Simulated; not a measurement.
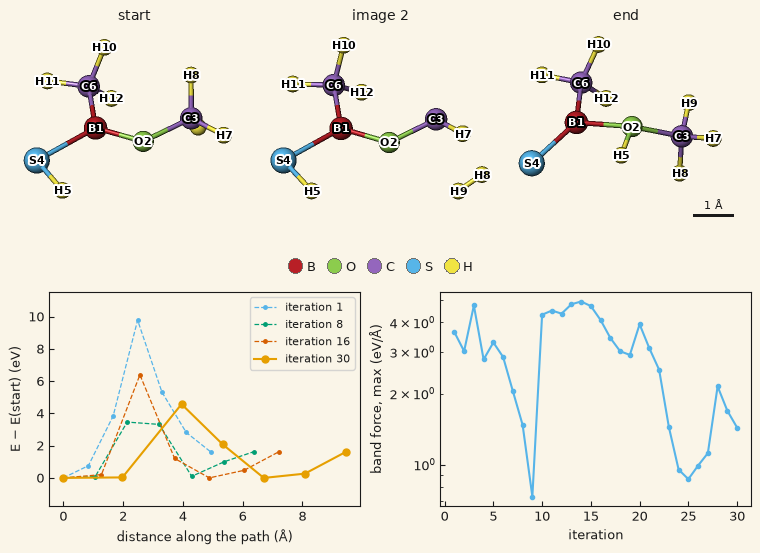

NEB run on C₂H₇BOS. Images are numbered from 0 (start) to 6 (end). The plot follows the band through its iterations. Style: ball-and-stick. Shown from a free direction.

Computed with RKS PBE0-D4/def2-SVP. Run with 5 movable images; climbing image.

Question: How did the profile develop, and is the result final?

Answer: The result isn't final. The band hadn't converged when the run stopped after 30 iterations. The largest component of the band force went from 3.6 to 1.4 eV/Å. The barrier read from it is provisional: over the last two iterations the highest image moved from 4.81 eV to 4.57 eV. The largest force component is 0.51 eV/Å at the start and 0.41 eV/Å at the end; unless such forces sit on atoms held in place, that end is no minimum, and the barrier measured from it can be far off. The settings are unsound (end atoms swapped), so the numbers of this run aren't to be trusted. The first iteration put the highest image at 9.78 eV. Relative to the start the highest point is image 2 at +4.57 eV and the end lies at +1.62 eV, but the profile dips to 0.00 eV at image 4 on the way, so there may be an intermediate minimum, or an end is no minimum.

Cost: the run behind this (12 atoms in its input) lasted 1.8 min of wall time on 8 threads of Arm Neoverse V2. Launch command: `dft run in.yaml --threads 8 --pin off --events-out ev --progress --plain --max-ram 19148MiB`. The host was shared, and the program was a development build.
